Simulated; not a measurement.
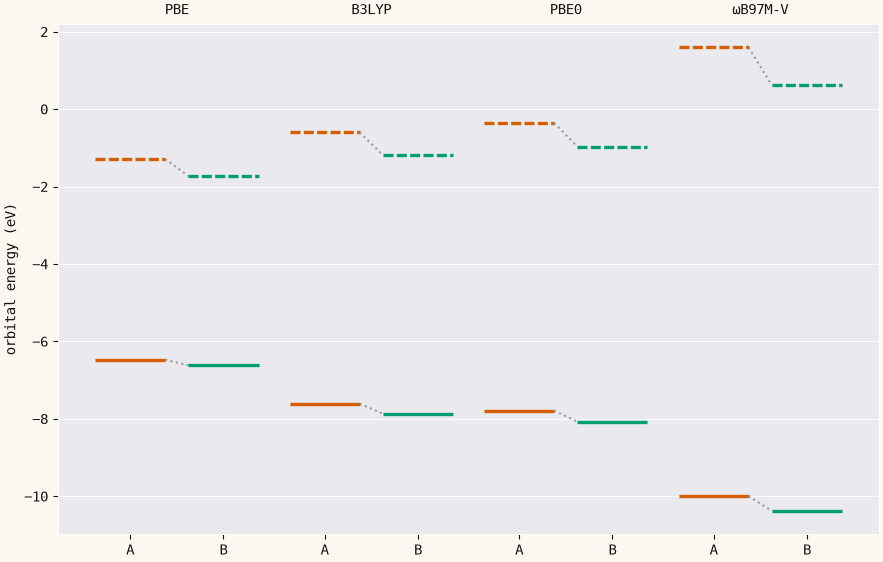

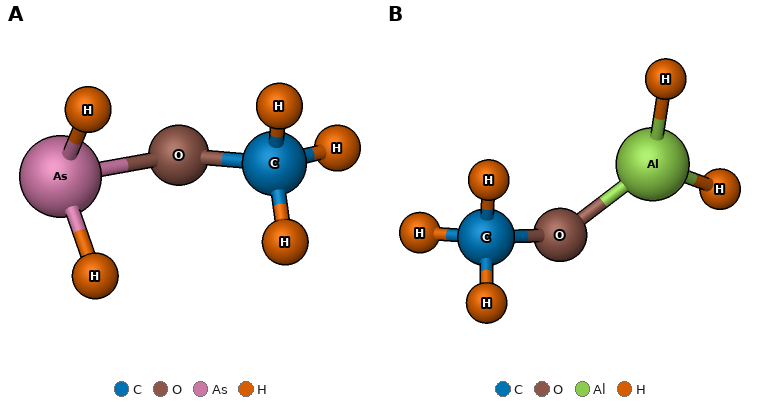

One change: A, CH₅AsO (SMILES CO[AsH2]), becomes B, CH₅AlO (SMILES C[O][AlH2]). AsH₂ on O is replaced by AlH₂. HOMO (solid) and LUMO (dashed) computed in def2-TZVPP at PBE0-D4/def2-TZVP geometries, both minima by their frequencies, gas phase. Empty levels above zero depend strongly on the basis.

What does the change do to HOMO and LUMO?

PBE: the HOMO falls by 0.15 eV, the LUMO falls by 0.44 eV, and the separation goes from 5.18 to 4.89 eV. B3LYP: the HOMO falls by 0.26 eV, the LUMO falls by 0.59 eV, and the separation goes from 7.01 to 6.68 eV. PBE0: the HOMO falls by 0.29 eV, the LUMO falls by 0.61 eV, and the separation goes from 7.43 to 7.11 eV. ωB97M-V: the HOMO falls by 0.39 eV, the LUMO falls by 0.98 eV, and the separation goes from 11.59 to 10.99 eV.

Do the functionals agree on the effect?

They agree on the direction for both levels; the HOMO shift lies between −0.39 and −0.15 eV and the LUMO shift between −0.98 and −0.44 eV, while the separations themselves differ by up to 6.4 eV between functionals.
